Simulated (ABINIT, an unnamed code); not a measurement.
## AlGaP2 (zincblende [001] superlattice) (P-4m2): bands and cutoff in G0W0 with ABINIT

Aim: raise bands and screening cutoff together for AlGaP2 (zincblende [001] superlattice) (P-4m2) and follow gap and time.

Calculated with ABINIT 10.8.3; LDA and many-body steps on it, plane waves.

The structure was built from a prototype and need not be the compound's stable phase.

### 1. Set-up

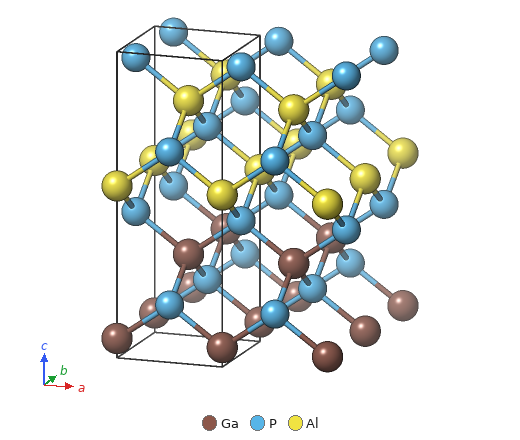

Start, viewed slightly off an axis; gallium brown, phosphorus blue, aluminium yellow. 2×2×1 cells are drawn. Some periodic images of atoms are drawn too.

The structure was relaxed with LDA. The structure type comes from a generator and need not be one that this composition takes. The runs that relaxed it are not among those shown.

### 2. Empty states on the mesh, 4×4×1 mesh, 495 bands

This step: ABINIT 10.8.3; DFT, LDA, plane waves, norm-conserving pseudopotentials.

The sums over transitions need many empty states on a uniform mesh; this step solves for them.

File run.abi:

```
acell 3*1.0 Angstrom
rprim 
  3.830688026616 0.000000000000 0.000000000000
  0.000000000000 3.830688026616 0.000000000000
  0.000000000000 0.000000000000 10.811721954757
ntypat 3
znucl 31 15 13
natom 8
typat 1 2 1 2 3 2 3 2
xred 
  -0.000000000000 0.000000000000 0.063441387724
  0.500000000000 0.000000000000 0.187500000000
  0.500000000000 0.500000000000 0.311558612276
  -0.000000000000 0.500000000000 0.436103697688
  -0.000000000000 0.000000000000 0.561612115220
  0.500000000000 0.000000000000 0.687500000000
  0.500000000000 0.500000000000 0.813387884780
  -0.000000000000 0.500000000000 0.938896302312
pp_dirpath "pseudos"
pseudos "Ga.upf, P.upf, Al.upf"
ecut 45
ngkpt 4 4 1
nshiftk 1
shiftk 0 0 0
kptopt 1
chksymbreak 0
iscf -2
irdden 1
istwfk *1
nband 495
nbdbuf 44
tolwfr 1e-09
nstep 60
prtvol 0
indata_prefix "in"
outdata_prefix "out"
tmpdata_prefix "tmp"
```

Started as:

```sh
> OMP_NUM_THREADS=1 mpirun -n 4 abinit run.abi > log
```

Numbers of over 12 decimals in the logs are rounded to 6 here.

The program printed:

```text
.Version 10.8.3 of ABINIT. v10.8.2 released Aug 2026.

 Symmetries : space group P-4 m 2 (#115); Bravais tP (primitive tetrag.)
[... echo of the input left out ...]
== DATASET  1 ==================================================================
-   mpi_nproc: 4, omp_nthreads: 1 (-1 if OMP is not activated)

--- !DatasetInfo
iteration_state: {dtset: 1, }
dimensions: {natom: 8, nkpt: 6, mband: 495, nsppol: 1, nspinor: 1, nspden: 1, mpw: 15521, }
cutoff_energies: {ecut:  45.0, pawecutdg:  -1.0, }
[...]
3.96689    3.96690    3.97152    3.97990    3.97990    3.98268    3.99794    3.99796
   4.00355    4.01046    4.01058    4.03583    4.03675    4.03751    4.03802    4.04191
   4.04279    4.04530    4.07158    4.07363    4.07566    4.07923    4.09070
 prteigrs : prtvol=0 or 1, do not print more k-points.

== END DATASET(S) ==============================================================
================================================================================

 -outvars: echo values of variables after computation  --------
            nband         495
             nkpt           6
          spgroup         115
 [... the other variables as echoed above ...]

 Calculation completed.
```

Wall time 23 min (4 MPI ranks of Arm Neoverse V1, shared host); peak memory 1.3 GiB; 1.6 h of CPU time.

Numbers from this step:

```yaml
gap: 1.370 eV
k_of_the_valence_top: 0, 0, 0
k_of_the_conduction_bottom: 0.5, 0.5, 0
least_direct_gap: 1.387 eV
k_points_computed: 6
lowest_point_of_the_top_converged_band_above_the_valence_top: 98.4353 eV
```

On this mesh the gap is 1.370 eV.

The density comes from a self-consistent run that is not shown.

### 3. Screening, 4×4×1 mesh, 86 bands, screening to 76.2 eV

The RPA dielectric matrix is built and inverted for each q.

This step: RPA screening on LDA, plane waves, norm-conserving pseudopotentials.

run.abi, as its differences from that of step 2:

```diff
@@ -26,10 +26,11 @@
 chksymbreak 0
-iscf -2
-irdden 1
 istwfk *1
-nband 495
-nbdbuf 44
-tolwfr 1e-09
-nstep 60
-prtvol 0
+occopt 1
+irdwfk 1
+optdriver 3
+nband 86
+ecuteps 2.8
+inclvkb 2
+awtr 1
+symchi 1
 indata_prefix "in"
```

The program printed:

```text
.Version 10.8.3 of ABINIT. v10.8.2 released Aug 2026.

 Symmetries : space group P-4 m 2 (#115); Bravais tP (primitive tetrag.)
[... echo of the input left out ...]
== DATASET  1 ==================================================================
-   mpi_nproc: 4, omp_nthreads: 1 (-1 if OMP is not activated)

--- !DatasetInfo
iteration_state: {dtset: 1, }
dimensions: {natom: 8, nkpt: 6, mband: 86, nsppol: 1, nspinor: 1, nspden: 1, mpw: 15521, }
cutoff_energies: {ecut:  45.0, pawecutdg:  -1.0, }
electrons: {nelect:   6.80000000E+01, charge:   0.00000000E+00, occopt:   1.00000000E+00, tsmear:   1.00000000E-02, }

 SCREENING: Calculation of the susceptibility and dielectric matrices

 Based on a program developped by R.W. Godby, V. Olevano, G. Onida, and L. Reining.
 Incorporated in ABINIT by V. Olevano, G.-M. Rignanese, and M. Torrent.
.Using double precision arithmetic ; gwpc =  8

[... cell and pseudopotentials left out ...]
--------------------------------------------------------------------------------

 ==== K-mesh for the wavefunctions ====
 Number of points in the irreducible wedge :     6
[... list of points left out ...]
 Together with  8 symmetry operations and time-reversal symmetry
 yields    16 points in the full Brillouin Zone.

 ==== Q-mesh for the screening function ====
 Number of points in the irreducible wedge :     6
[... list of points left out ...]
 Together with  8 symmetry operations and time-reversal symmetry
 yields    16 points in the full Brillouin Zone.

 setmesh: FFT mesh size selected  =    30x   30x   80
          total number of points  =        72000

 vcoul_init : cutoff-mode = AUXILIARY_FUNCTION
 q-points for optical limit:   1
     1)      0.000010    0.000020    0.000030

- screening: taking advantage of time-reversal symmetry
- Maximum band index for partially occupied states nbvw = 34
- Remaining bands to be divided among processors   nbcw = 52
- Number of bands treated by each node ~13

 Number of electrons calculated from density =   68.0000; Expected =   68.0000
 average of density, n =  0.063513
 r_s =    1.5548
 omega_plasma =   24.3101 [eV]

 calculating chi0 at frequencies [eV] :
  1    0.000000E+00    0.000000E+00
  2    0.000000E+00    2.431014E+01

--------------------------------------------------------------------------------
  q-point number  1        q = ( 0.000000, 0.000000, 0.000000) [r.l.u.]
--------------------------------------------------------------------------------
[... chi0 elements left out ...]
 For q-point:  0.000010 0.000020 0.000030
  dielectric constant =  11.7146
  dielectric constant without local fields =  13.1340

  Average fulfillment of the sum rule on Im[epsilon] for q-point    1 :     33.56  [%]
[... wings left out ...]
  q-point number  2        q = ( 0.250000, 0.000000, 0.000000) [r.l.u.]
--------------------------------------------------------------------------------
[... chi0 elements left out ...]
  Average fulfillment of the sum rule on Im[epsilon] for q-point    2 :     36.32  [%]

 [... 4 further q-points ...]
```

It took 85 s on 4 MPI ranks; peak memory 2.4 GiB.

This step gave:

| Item | Value |
| --- | --- |
| ε∞ with local fields, on this mesh, along the program's q direction | 11.71 |
| the same without local fields | 13.13 |
| plasma frequency | 24.31 eV |
| plane waves in the screening matrix | 243 |

Local fields lower ε∞ by 11 %. On a Γ-centred mesh this coarse the value itself is usually too large, while a short band sum pulls it down.

### 4. 86 bands, 76.2 eV

The self-energy is evaluated for the states that the input lists, and the levels follow from it, in one-shot runs by the linearised quasiparticle equation.

This step: G0W0 on LDA, plane waves, norm-conserving pseudopotentials.

run.abi, as its differences from that of step 3:

```diff
@@ -29,8 +29,17 @@
 irdwfk 1
-optdriver 3
+optdriver 4
 nband 86
+gwcalctyp 0
+ecutsigx 45
+symsigma 1
+nkptgw 2
+kptgw 
+  0.0000000000 0.0000000000 0.0000000000
+  0.5000000000 0.5000000000 0.0000000000
+bdgw 
+  33 36
+  33 36
 ecuteps 2.8
-inclvkb 2
-awtr 1
-symchi 1
+irdscr 1
+ppmodel 1
 indata_prefix "in"
```

The program printed:

```text
.Version 10.8.3 of ABINIT. v10.8.2 released Aug 2026.

 Symmetries : space group P-4 m 2 (#115); Bravais tP (primitive tetrag.)
[... echo of the input left out ...]
== DATASET  1 ==================================================================
-   mpi_nproc: 4, omp_nthreads: 1 (-1 if OMP is not activated)

--- !DatasetInfo
iteration_state: {dtset: 1, }
dimensions: {natom: 8, nkpt: 6, mband: 86, nsppol: 1, nspinor: 1, nspden: 1, mpw: 15521, }
cutoff_energies: {ecut:  45.0, pawecutdg:  -1.0, }
electrons: {nelect:   6.80000000E+01, charge:   0.00000000E+00, occopt:   1.00000000E+00, tsmear:   1.00000000E-02, }

 SIGMA: Calculation of the GW corrections

 Based on a program developped by R.W. Godby, V. Olevano, G. Onida, and L. Reining.
 Incorporated in ABINIT by V. Olevano, G.-M. Rignanese, and M. Torrent.
.Using double precision arithmetic ; gwpc =  8

[... cell and pseudopotentials left out ...]
--------------------------------------------------------------------------------

 ==== K-mesh for the wavefunctions ====
 Number of points in the irreducible wedge :     6
[... list of points left out ...]
 Together with  8 symmetry operations and time-reversal symmetry
 yields    16 points in the full Brillouin Zone.

 ==== Q-mesh for screening function ====
 Number of points in the irreducible wedge :     6
[... list of points left out ...]
 Together with  8 symmetry operations and time-reversal symmetry
 yields    16 points in the full Brillouin Zone.

 vcoul_init : cutoff-mode = AUXILIARY_FUNCTION
 q-points for optical limit:   1
     1)      0.000010    0.000020    0.000030
 setmesh: FFT mesh size selected  =    48x   48x  128
          total number of points  =       294912

 Number of electrons calculated from density =   68.0000; Expected =   68.0000
 average of density, n =  0.063513
 r_s =    1.5548
 omega_plasma =   24.3101 [eV]

 === KS Band Gaps ===
  >>>> For spin  1
   Minimum direct gap =   1.3873 [eV], located at k-point      :   0.0000  0.0000  0.0000
   Fundamental gap    =   1.3699 [eV], Top of valence bands at :   0.0000  0.0000  0.0000
                                       Bottom of conduction at :   0.5000  0.5000  0.0000
 SIGMA fundamental parameters:
 PLASMON POLE MODEL  1
 number of plane-waves for SigmaX                15521
 number of plane-waves for SigmaC and W            243
 number of plane-waves for wavefunctions         15521
 number of bands                                    86
 number of independent spin polarizations            1
 number of spinorial components                      1
 number of k-points in IBZ                           6
 number of q-points in IBZ                           6
 number of symmetry operations                       8
 number of k-points in BZ                           16
 number of q-points in BZ                           16
 number of frequencies for dSigma/dE                 9
 frequency step for dSigma/dE [eV]                0.25
 number of omega for Sigma on real axis              0
 max omega for Sigma on real axis  [eV]           0.00
 zcut for avoiding poles [eV]                     0.10

 EPSILON^-1 parameters (SCR file):
 dimension of the eps^-1 matrix on file            243
 dimension of the eps^-1 matrix used               243
 number of plane-waves for wavefunctions         15521
 number of bands                                    86
 number of q-points in IBZ                           6
 number of frequencies                               2
 number of real frequencies                          1
 number of imag frequencies                          1

 matrix elements of self-energy operator (all in [eV])

 Perturbative Calculation

--- !SelfEnergy_ee
iteration_state: {dtset: 1, }
kpoint     : [   0.000,    0.000,    0.000, ]
spin       : 1
KS_gap     :    1.387
QP_gap     :    2.052
Delta_QP_KS:    0.664
data: !SigmaeeData |
     Band     E0 <VxcDFT>   SigX SigC(E0)      Z dSigC/dE  Sig(E)    E-E0       E
       33   4.829 -12.652 -14.729   2.201   0.781  -0.280 -12.555   0.096   4.925
       34   4.829 -12.652 -14.729   2.201   0.781  -0.280 -12.555   0.096   4.925
       35   6.216  -9.224  -5.205  -3.074   0.805  -0.242  -8.463   0.760   6.977
       36   6.706 -10.703  -6.440  -2.978   0.802  -0.247  -9.673   1.030   7.736

--- !SelfEnergy_ee
iteration_state: {dtset: 1, }
kpoint     : [   0.500,    0.500,    0.000, ]
spin       : 1
KS_gap     :    3.850
QP_gap     :    4.694
Delta_QP_KS:    0.844
data: !SigmaeeData |
     Band     E0 <VxcDFT>   SigX SigC(E0)      Z dSigC/dE  Sig(E)    E-E0       E
       33   2.349 -11.437 -14.336   2.806   0.766  -0.306 -11.508  -0.071   2.278
       34   2.349 -11.437 -14.336   2.806   0.766  -0.306 -11.508  -0.071   2.278
       35   6.199  -9.232  -5.271  -3.003   0.806  -0.241  -8.460   0.773   6.971
       36   6.246  -9.319  -5.351  -3.015   0.806  -0.241  -8.551   0.768   7.014

== END DATASET(S) ==============================================================
================================================================================

 -outvars: echo values of variables after computation  --------
           etotal      0.0000000000E+00
            nband          86
             nkpt           6
          spgroup         115
 [... the other variables as echoed above ...]

 Calculation completed.
```

The job ended after 12 s (4 MPI ranks; peak memory 1.4 GiB; 49 s of CPU time).

Numbers from this step:

```
G0W0 gap on the points computed              : 2.046 eV
starting gap on the mesh                     : 1.370 eV
k of the valence top                         : 0, 0, 0
k of the conduction bottom                   : 0.5, 0.5, 0
Z at the valence top                         : 0.781
Z at the conduction bottom                   : 0.806
least direct G0W0 gap on the computed points : 2.052 eV
```

The gap on the mesh goes from 1.37 eV to 2.05 eV, a correction of +0.68 eV.

### 5. Screening, 4×4×1 mesh, 204 bands, screening to 141.5 eV

This step: RPA screening on LDA, plane waves, norm-conserving pseudopotentials.

run.abi, as its differences from that of step 4:

```diff
@@ -29,17 +29,8 @@
 irdwfk 1
-optdriver 4
-nband 86
-gwcalctyp 0
-ecutsigx 45
-symsigma 1
-nkptgw 2
-kptgw 
-  0.0000000000 0.0000000000 0.0000000000
-  0.5000000000 0.5000000000 0.0000000000
-bdgw 
-  33 36
-  33 36
-ecuteps 2.8
-irdscr 1
-ppmodel 1
+optdriver 3
+nband 204
+ecuteps 5.2
+inclvkb 2
+awtr 1
+symchi 1
 indata_prefix "in"
```

The program printed:

```text
.Version 10.8.3 of ABINIT. v10.8.2 released Aug 2026.

 Symmetries : space group P-4 m 2 (#115); Bravais tP (primitive tetrag.)
[... echo of the input left out ...]
== DATASET  1 ==================================================================
-   mpi_nproc: 4, omp_nthreads: 1 (-1 if OMP is not activated)

--- !DatasetInfo
iteration_state: {dtset: 1, }
dimensions: {natom: 8, nkpt: 6, mband: 204, nsppol: 1, nspinor: 1, nspden: 1, mpw: 15521, }
cutoff_energies: {ecut:  45.0, pawecutdg:  -1.0, }
electrons: {nelect:   6.80000000E+01, charge:   0.00000000E+00, occopt:   1.00000000E+00, tsmear:   1.00000000E-02, }

 SCREENING: Calculation of the susceptibility and dielectric matrices

 Based on a program developped by R.W. Godby, V. Olevano, G. Onida, and L. Reining.
 Incorporated in ABINIT by V. Olevano, G.-M. Rignanese, and M. Torrent.
.Using double precision arithmetic ; gwpc =  8

[... cell and pseudopotentials left out ...]
--------------------------------------------------------------------------------

 ==== K-mesh for the wavefunctions ====
 Number of points in the irreducible wedge :     6
[... list of points left out ...]
 Together with  8 symmetry operations and time-reversal symmetry
 yields    16 points in the full Brillouin Zone.

 ==== Q-mesh for the screening function ====
 Number of points in the irreducible wedge :     6
[... list of points left out ...]
 Together with  8 symmetry operations and time-reversal symmetry
 yields    16 points in the full Brillouin Zone.

 setmesh: FFT mesh size selected  =    40x   40x   96
          total number of points  =       153600

 vcoul_init : cutoff-mode = AUXILIARY_FUNCTION
 q-points for optical limit:   1
     1)      0.000010    0.000020    0.000030

- screening: taking advantage of time-reversal symmetry
- Maximum band index for partially occupied states nbvw = 34
- Remaining bands to be divided among processors   nbcw = 170
- Number of bands treated by each node ~42

 Number of electrons calculated from density =   68.0000; Expected =   68.0000
 average of density, n =  0.063513
 r_s =    1.5548
 omega_plasma =   24.3101 [eV]

 calculating chi0 at frequencies [eV] :
  1    0.000000E+00    0.000000E+00
  2    0.000000E+00    2.431014E+01

--------------------------------------------------------------------------------
  q-point number  1        q = ( 0.000000, 0.000000, 0.000000) [r.l.u.]
--------------------------------------------------------------------------------
[... chi0 elements left out ...]
 For q-point:  0.000010 0.000020 0.000030
  dielectric constant =  11.7711
  dielectric constant without local fields =  13.1545

  Average fulfillment of the sum rule on Im[epsilon] for q-point    1 :     47.14  [%]
[... wings left out ...]
  q-point number  2        q = ( 0.250000, 0.000000, 0.000000) [r.l.u.]
--------------------------------------------------------------------------------
[... chi0 elements left out ...]
  Average fulfillment of the sum rule on Im[epsilon] for q-point    2 :     48.42  [%]

 [... 4 further q-points ...]
```

Run time: 7.4 min. Hardware: 4 MPI ranks; peak memory 5.6 GiB.

This step gave:

| Property | Result |
| --- | --- |
| ε∞ with local fields, on this mesh, along the program's q direction | 11.77 |
| the same without local fields | 13.15 |
| plasma frequency | 24.31 eV |
| plane waves in the screening matrix | 617 |

(Continued in part 2 of 2.)

[Paths, hosts, dates, memory and timing lines, banners, echoed tables and standing remarks are left out of the program output.]

[Logs are printed without paths, hosts, clocks, repeated set-up lines and the standing remarks that a program may print on its own settings, such as how far it seeks lower states.]

[Runs of the session that timed out or met a known fault of the program may be left out.]

[Hosts, paths, dates, database ids (printed as entryN), source tags and the programs' standing remarks are cut or masked in the printed files.]

[G0W0 gaps are taken among the corrected bands and points alone; a level outside them can change the order at an edge.]

[Where the unnamed code stands beside ABINIT at settings called matched, ABINIT's density can come from a denser mesh and the files from another edition; pairs whose starting gaps differed by over 0.03 eV were left out, so agreement reads better than it is.]
